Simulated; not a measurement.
Single-point calculation, with input and output: Ta$_{2}$Ga

The run: single-point calculation of Ta$_{2}$Ga (Fd-3m, 6 atoms in the cell). Method and program: DFT PBE, scalar-relativistic, plane waves, PAW, no spin polarisation.

The structure was made by swapping elements on the sites of another compound; it need not be a known phase. It belongs to a series of runs on one base structure; here: cubic Laves (C15) type (Fd-3m, No. 227); cell x1. Figures and captions count atoms from 1; the log counts them from 0 in places.

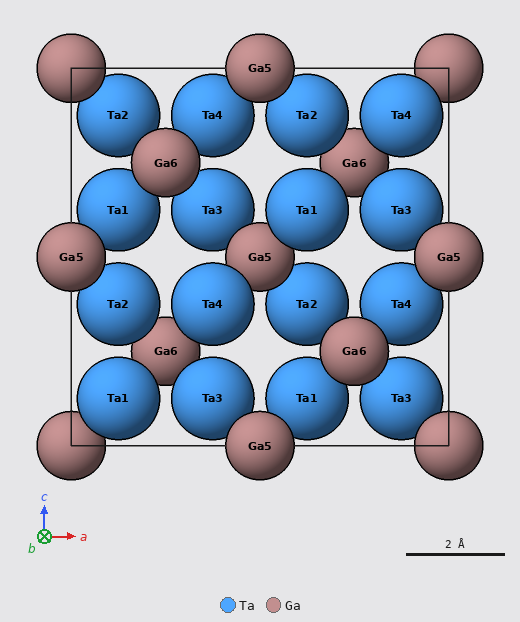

Fig. 1: The input geometry (spheres-only view of the cell 4 times as large as that of the calculation, set on its symmetry axes, along the b axis; atoms are numbered from 1 in the order of the input).

## The input
```yaml
crystal:
  lattice:
    - [0.0, 3.8684201985, 3.8684201985]
    - [3.8684201985, 0.0, 3.8684201985]
    - [3.8684201985, 3.8684201985, 0.0]
  atoms:
    - { symbol: Ta, position: [0.125, 0.125, 0.125] }
    - { symbol: Ta, position: [0.625, 0.125, 0.125] }
    - { symbol: Ta, position: [0.125, 0.125, 0.625] }
    - { symbol: Ta, position: [0.125, 0.625, 0.125] }
    - { symbol: Ga, position: [0.5, 0.5, 0.5] }
    - { symbol: Ga, position: [0.75, 0.75, 0.75] }
basis:
  ecutwfc: 420
kpoints:
  mp_grid: { grid: [6, 6, 6] }
hamiltonian:
  xc: pbe
scf:
  occupations: { method: gaussian, width: 0.1 }
output:
  forces: true
  stress: true
  eigenvalues: true
```

Machine: 1 thread of Arm Neoverse V1, 24 GiB of memory available, shared host.

Launch command:
```bash
dft run input.yaml --threads 1 --pin off --max-ram 2560MiB --backend cpu --events-out ev --progress --plain --runs-dir out
```

## The program's output
```
Engine: dft, aarch64-unknown-linux-gnu
Pseudopotentials: kind: paw
Pseudopotential: Ta, paw, valence charge 13, recommended cutoff 420 eV (normal), Ta.paw
Pseudopotential: Ga, paw, valence charge 13, recommended cutoff 420 eV (normal), Ga.paw
Functional definition: PBE
  parameter kappa = 0.804
  parameter beta = 0.06672455060314922
  exchange = pbe_x(kappa = kappa, mu = beta*pi^2/3)
  correlation = pbe_c(beta = beta)
Crystal: 6 atoms, lattice volume = 115.779 Å³
Basis set: ecut = 420 eV, 2229 PW (Γ), exchange–correlation on 80×80×80 points (8 copies of the dense FFT grid, shifted against one another)
Bands: 47, of which v1, the nominal top of the filled ones, is band 39 counted from 1 (38 counted from 0)
Symmetry: 48 space group operations
Space group: Fd-3m (ITA 227), of the structure as read, at distance tolerance 4.9e-5 Å
k-points: 16 of 216
Non-local potential: Ta, projectors of the file, l = 0: 3, l = 1: 2, l = 2: 2, l = 3: 1
Non-local potential: Ga, projectors of the file, l = 0: 2, l = 1: 2, l = 2: 3, l = 3: 1
PAW form: soft (Blöchl's): semilocal exchange-correlation on the pseudo side does not see the compensation charge
PAW one-centre angular grid: Ta, 590 points (default); XC on 64 Gauss nodes
PAW one-centre angular grid: Ga, 590 points (default); XC on 64 Gauss nodes
Initial density: superposition of atomic densities (neutral atoms: chi_scale 0, normalization atom), corrected by the library's trained network
Initial wavefunctions: pseudopotential atomic-orbital guess
Functional: x = pbe(κ = 0.804, μ = 0.2195149727645171), c = pbe(β = 0.06672455060314922)
SCF iter   1: F=—  HF=-47292.199698 eV  |F-HF|=—  |Δ(HF+E_count)|=         —  Δρ=5.93e-3  dr2=1.00e-1  ethr=1.77e-3  ⟨swp⟩=5.6  Hψ=2958  notcnv=0
preconditioner: auto → Kerker (q_TF=auto, 2.554 Å⁻¹)  [metal: Δε(μ)=0.022 eV  Ē_g=9.666 eV  σ=0.100 eV  W_gap=0.12  n_scr=26 (ndim 8)  ℏωp=23.4 eV  f_vac=0.000  D(μ)=4.76/eV (n_scr^D=50)]
SCF iter   2: F=—  HF=-47292.182919 eV  |F-HF|=—  |Δ(HF+E_count)|=   1.68e-2  Δρ=3.47e-3  dr2=3.34e-2  ethr=1.29e-4  ⟨swp⟩=1.0  Hψ=880  notcnv=0
SCF iter   3: F=—  HF=-47292.174981 eV  |F-HF|=—  |Δ(HF+E_count)|=   7.94e-3  Δρ=9.52e-4  dr2=6.60e-4  ethr=4.28e-5  ⟨swp⟩=2.1  Hψ=930  notcnv=0
SCF iter   4: F=—  HF=-47292.174561 eV  |F-HF|=—  |Δ(HF+E_count)|=   4.19e-4  Δρ=3.57e-4  dr2=1.27e-4  ethr=8.47e-7  ⟨swp⟩=2.0  Hψ=1086  notcnv=0
SCF iter   5: F=—  HF=-47292.174524 eV  |F-HF|=—  |Δ(HF+E_count)|=   3.74e-5  Δρ=1.24e-4  dr2=1.88e-5  ethr=1.63e-7  ⟨swp⟩=2.0  Hψ=960  notcnv=0
SCF iter   6: F=—  HF=-47292.174519 eV  |F-HF|=—  |Δ(HF+E_count)|=   4.95e-6  Δρ=2.47e-5  dr2=8.02e-7  ethr=2.41e-8  ⟨swp⟩=2.5  Hψ=1175  notcnv=0
SCF iter   7: F=-47292.174519 eV  HF=-47292.174519 eV  |F-HF|=5.45e-9  |Δ(HF+E_count)|=   2.47e-8  Δρ=5.55e-6  dr2=2.78e-8  ethr=1.28e-10  ⟨swp⟩=9.5  Hψ=2978  notcnv=0
SCF 1 converged in 7 iterations: F = -47292.174519 eV  dr2 = 2.78e-8
  greatest PAW one-centre occupation: 0.999 electrons in one spin orbital (limit 2), on the Ta atom at site 3 (counted from 0), in its partial waves of l = 0
SCF converged after 7 iterations
Free energy (F): -47292.174519 eV
Harris-Foulkes:  -47292.174519 eV  (|F-HF|=5.45e-9)
Internal energy: -47292.149899 eV  (E = F + TS)
E sigma→0 (E₀):  -47292.162209 eV
Entropy (-TS):   -0.024620 eV (-4.103 meV/atom)
Fermi energy:    14.819368 eV
--- Per-component energies (eV) ---
  E_band       = -564.099545
  E_kinetic    = 1694.069282
  E_local      = -6129.510156  (includes V_loc(G=0)·N_el)
  E_nonlocal   = 912.621571
  E_hartree    = 2582.234613
  E_xc         = -1008.868253
  E_vxc        = -928.124802  (∫ρ·V_xc dr)
  E_paw        = -37566.456966  (= ΣΔE_a)
  E_vpaw       = -1277.626562  (= ΣTr[D̂ρ^β])
  E_aug_tail   = 0.000417  (compensation charges beyond the density's cutoff)
  E_ewald      = -7776.240407
  E_smearing   = -0.024620  (= −TS)
  E_closure    = 0.000000  (closes the sum)
  Σ components = -47292.174519   (vs F -47292.174519, Δ=0.00e0)
--- Forces (eV/Å), atoms counted from 1 ---
  atom   1  Ta     0.00000000    -0.00000000     0.00000000
  atom   2  Ta     0.00000000    -0.00000000    -0.00000000
  atom   3  Ta     0.00000000     0.00000000    -0.00000000
  atom   4  Ta     0.00000000     0.00000000     0.00000000
  atom   5  Ga     0.00000000     0.00000000     0.00000000
  atom   6  Ga     0.00000000    -0.00000000    -0.00000000
  max |Σ_I F_I| component: 1.85e-17 eV/Å
--- Stress (GPa, compression-positive) ---
        0.083875       0.000000       0.000000
        0.000000       0.083875       0.000000
        0.000000       0.000000       0.083875
  P = ⅓ Tr σ = 0.0839 GPa (0.839 kbar)
--- Band table (eV; the first three rows and the last of 16) ---
  k-point 0: bands = ["-52.7353", "-52.5606", "-52.5606", "-52.5606", "-20.3244", "-19.6970", "-19.6970", "-19.6970", "-19.4996", "-19.4996", "-18.8527", "-18.8527", "-18.8527", "-18.4329", "-18.4329", "-18.4329", "0.2900", "0.2900", "0.2909", "0.2909", "0.2909", "0.3349", "0.3349", "0.3426", "0.3426", "0.3426", "5.7004", "9.1649", "11.1433", "11.1433", "11.1433", "11.5945", "11.5945", "11.5945", "11.6996", "13.2828", "13.2828", "15.0932", "15.0932", "15.0932", "17.4497", "18.2555", "18.2555", "18.2555", "18.2729", "18.2729", "18.2729"]
  k-point 1: bands = ["-52.7268", "-52.5693", "-52.5606", "-52.5606", "-20.2527", "-19.6736", "-19.6654", "-19.6654", "-19.4805", "-19.4805", "-18.8958", "-18.8958", "-18.8526", "-18.5504", "-18.4477", "-18.4477", "0.2849", "0.2849", "0.2931", "0.2966", "0.2966", "0.3314", "0.3314", "0.3392", "0.3448", "0.3448", "5.9627", "9.3853", "10.1833", "11.3444", "11.3444", "11.4499", "11.7593", "11.7593", "13.0133", "13.3664", "13.3664", "14.3364", "14.9517", "14.9517", "17.2958", "17.2958", "17.6092", "18.1702", "18.2009", "18.3119", "18.3119"]
  k-point 2: bands = ["-52.7061", "-52.5905", "-52.5606", "-52.5606", "-20.1031", "-19.6159", "-19.6159", "-19.5656", "-19.3921", "-19.3921", "-19.0235", "-19.0235", "-18.8525", "-18.8522", "-18.4724", "-18.4724", "0.2845", "0.2845", "0.2933", "0.2972", "0.2972", "0.3278", "0.3278", "0.3367", "0.3465", "0.3465", "6.6973", "9.0253", "9.7585", "11.5199", "11.8572", "11.8572", "12.1242", "12.1242", "13.4787", "13.4787", "13.6216", "14.8041", "14.8041", "14.9247", "15.9465", "15.9465", "16.0516", "17.6123", "18.0647", "18.2634", "18.2634"]
  k-point 15: bands = ["-52.6486", "-52.6486", "-52.5605", "-52.5605", "-19.7052", "-19.7052", "-19.4669", "-19.4669", "-19.2497", "-19.2497", "-19.2237", "-19.2237", "-19.0116", "-19.0116", "-18.5760", "-18.5760", "0.2785", "0.2785", "0.3009", "0.3009", "0.3106", "0.3106", "0.3236", "0.3236", "0.3544", "0.3544", "8.3081", "8.3081", "10.3303", "10.3303", "12.3419", "12.3419", "12.8334", "12.8334", "13.2588", "13.2588", "13.9683", "13.9683", "14.7315", "14.7315", "15.7141", "15.7141", "16.0764", "16.0764", "17.1202", "17.1202", "18.0801"]
```

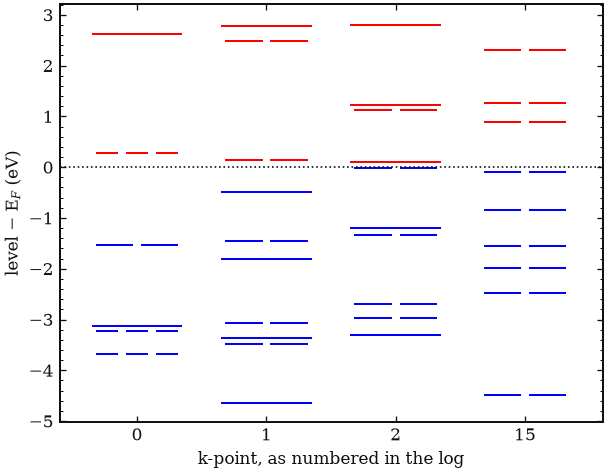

Fig. 2: Kohn–Sham levels near the Fermi level (dotted) at the few k-points that the log prints; levels within 0.02 eV of each other stand side by side. The system is metallic on the full mesh.

## Results in brief

```json
{"quantity": "outcome", "value": "converged"}
{"quantity": "space group (tolerance 0.01 Å)", "value": "Fd-3m (227)"}
{"quantity": "electrons treated", "value": "78"}
{"quantity": "free energy", "value": "−47292.1745 eV"}
{"quantity": "Fermi energy", "value": "14.819 eV"}
{"quantity": "gap on the k-point mesh", "value": "none (metallic)"}
{"quantity": "pressure", "value": "0.08 GPa"}
{"quantity": "largest force (length of the vector)", "value": "under 0.001 eV/Å"}
{"quantity": "wall time", "value": "5 s"}
{"quantity": "peak memory", "value": "0.4 GiB"}
```

Spin–orbit coupling is left out, which matters for Ta.
